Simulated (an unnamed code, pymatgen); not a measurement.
# Y2B: diffraction from a script

Wanted: positions, intensities and indices of the lines of Y2B. The structure is made up (other elements in a known structure type) and was relaxed with DFT (PBE) in that symmetry; it need not be stable.

Library: pymatgen 2026.9.24; kinematic powder neutron diffraction, constant wavelength, bound coherent scattering lengths of natural elements, Lorentz factor 1/(sin² θ cos θ), nuclear scattering alone.

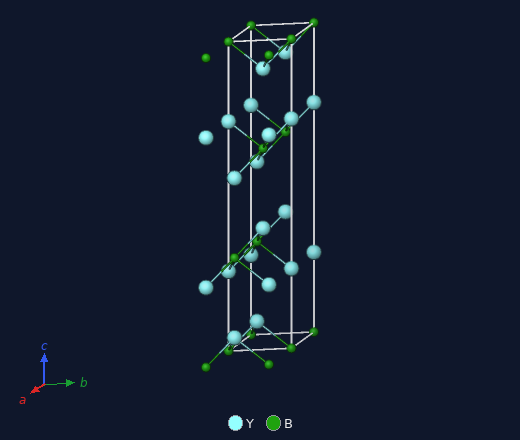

The cell (yttrium light teal, boron green).

## Run 1: neutrons of λ = 1 Å (absorption by B left out)

Contents of sample.cif:

```cif
data_sample
_cell_length_a 3.74821
_cell_length_b 3.74821
_cell_length_c 18.91009
_cell_angle_alpha 90.0000
_cell_angle_beta 90.0000
_cell_angle_gamma 120.0000
_space_group_name_H-M_alt 'R-3m'
_space_group_IT_number 166
loop_
_space_group_symop_operation_xyz
  'x,y,z'
  '-x,-y,-z'
  '-y,x-y,z'
  'y,-x+y,-z'
  '-x+y,-x,z'
  'x-y,x,-z'
  'y,x,-z'
  '-y,-x,z'
  'x-y,-y,-z'
  '-x+y,y,z'
  '-x,-x+y,-z'
  'x,x-y,z'
  'x+333333/1000000,y+666667/1000000,z+666667/1000000'
  '-x+333333/1000000,-y+666667/1000000,-z+666667/1000000'
  '-y+333333/1000000,x-y+666667/1000000,z+666667/1000000'
  'y+333333/1000000,-x+y+666667/1000000,-z+666667/1000000'
  '-x+y+333333/1000000,-x+666667/1000000,z+666667/1000000'
  'x-y+333333/1000000,x+666667/1000000,-z+666667/1000000'
  'y+333333/1000000,x+666667/1000000,-z+666667/1000000'
  '-y+333333/1000000,-x+666667/1000000,z+666667/1000000'
  'x-y+333333/1000000,-y+666667/1000000,-z+666667/1000000'
  '-x+y+333333/1000000,y+666667/1000000,z+666667/1000000'
  '-x+333333/1000000,-x+y+666667/1000000,-z+666667/1000000'
  'x+333333/1000000,x-y+666667/1000000,z+666667/1000000'
  'x+666667/1000000,y+333333/1000000,z+333333/1000000'
  '-x+666667/1000000,-y+333333/1000000,-z+333333/1000000'
  '-y+666667/1000000,x-y+333333/1000000,z+333333/1000000'
  'y+666667/1000000,-x+y+333333/1000000,-z+333333/1000000'
  '-x+y+666667/1000000,-x+333333/1000000,z+333333/1000000'
  'x-y+666667/1000000,x+333333/1000000,-z+333333/1000000'
  'y+666667/1000000,x+333333/1000000,-z+333333/1000000'
  '-y+666667/1000000,-x+333333/1000000,z+333333/1000000'
  'x-y+666667/1000000,-y+333333/1000000,-z+333333/1000000'
  '-x+y+666667/1000000,y+333333/1000000,z+333333/1000000'
  '-x+666667/1000000,-x+y+333333/1000000,-z+333333/1000000'
  'x+666667/1000000,x-y+333333/1000000,z+333333/1000000'
loop_
_atom_site_label
_atom_site_type_symbol
_atom_site_fract_x
_atom_site_fract_y
_atom_site_fract_z
_atom_site_occupancy
  Y1 Y 0.000000 0.000000 0.74213 1
  B1 B 0.000000 0.000000 0.000000 1
```

Contents of run.py:

```python
from pymatgen.analysis.diffraction.neutron import NDCalculator
from pymatgen.core import Structure

s = Structure.from_file("sample.cif")
print(s.composition.formula, "|", len(s), "sites | density %.3f g/cm^3" % s.density)
calc = NDCalculator(wavelength=1, debye_waller_factors={"Y": 0.35, "B": 0.61})
pat = calc.get_pattern(s, two_theta_range=(1, 55))
print("two_theta,d_spacing,intensity,reflections")
for tt, d, i, hkls in zip(pat.x, pat.d_hkls, pat.y, pat.hkls):
    if i < 0.5:
        continue
    print(f"{tt:.3f},{d:.4f},{i:.2f}," + " ".join("(" + " ".join(map(str, h["hkl"])) + ")x%d" % h["multiplicity"] for h in hkls))
```

```console
$ python run.py
```

```text
Y6 B3 | 9 sites | density 4.084 g/cm^3
two_theta,d_spacing,intensity,reflections
9.099,6.3034,25.56,(0 0 0 3)x2
17.983,3.1993,6.94,(1 0 -1 1)x12
18.257,3.1517,10.12,(0 0 0 6)x2
18.746,3.0702,32.55,(1 0 -1 2)x12
21.538,2.6760,100.00,(1 0 -1 4)x12
27.867,2.0764,15.75,(1 0 -1 7)x12
30.338,1.9108,46.14,(1 0 -1 8)x12
30.947,1.8741,49.96,(2 -1 -1 0)x6
32.322,1.7964,11.99,(2 -1 -1 3)x12
35.637,1.6340,6.34,(1 0 -1 10)x12
36.022,1.6171,1.68,(2 0 -2 1)x12
36.167,1.6108,15.99,(2 -1 -1 6)x12
36.429,1.5996,8.90,(2 0 -2 2)x12
36.998,1.5758,8.87,(0 0 0 12)x2
38.018,1.5351,32.23,(2 0 -2 4)x12
38.431,1.5192,13.22,(1 0 -1 11)x12
42.126,1.3912,6.87,(2 0 -2 7)x12
43.888,1.3380,22.18,(2 0 -2 8)x12
44.255,1.3274,1.01,(1 0 -1 13)x12
46.733,1.2607,4.21,(0 0 0 15)x2
47.274,1.2471,2.39,(1 0 -1 14)x12
47.905,1.2316,3.65,(2 0 -2 10)x12
48.208,1.2243,1.82,(3 -1 -2 1)x24
48.529,1.2167,10.39,(3 -1 -2 2)x24
48.982,1.2061,30.60,(2 -1 -1 12)x12
49.800,1.1875,37.90,(3 -1 -2 4)x24
50.133,1.1802,7.80,(2 0 -2 11)x12
53.179,1.1171,8.63,(3 -1 -2 7)x24
53.516,1.1106,10.22,(1 0 -1 16)x12
54.666,1.0889,28.90,(3 -1 -2 8)x24
54.978,1.0832,0.70,(2 0 -2 13)x12
```

Run time: 1.1 s on 4 threads of Arm Neoverse V2, with other jobs on the host, peak memory 0.16 GiB.

31 lines are printed; the strongest is 104 at 21.54° (d = 2.676 Å).

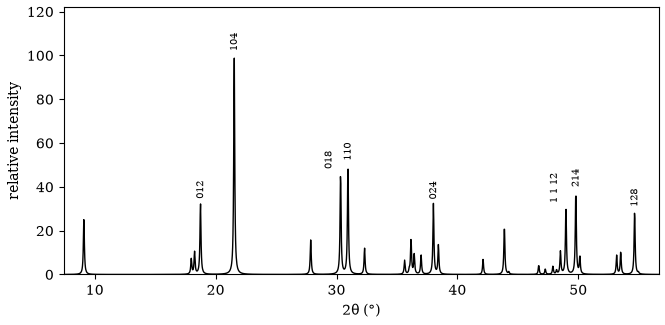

**Reading.** The cell of run 1 is trigonal, R-3m. All indices obey -h+k+l=3n, so the lattice is rhombohedrally centred (R). The space group sets no further condition on zones or rows. Absences alone leave R3, R-3, R32, R3m and R-3m; intensities must choose among them. pymatgen writes hexagonal indices with four numbers and prints one member of each family of equal d, which need not be the member that the centring allows; its multiplicities count absent members too.

[Logs are printed without paths, hosts, clocks, repeated set-up lines and the standing remarks that a program may print on its own settings, such as how far it seeks lower states.]

[A formula made up here can match a known compound.]
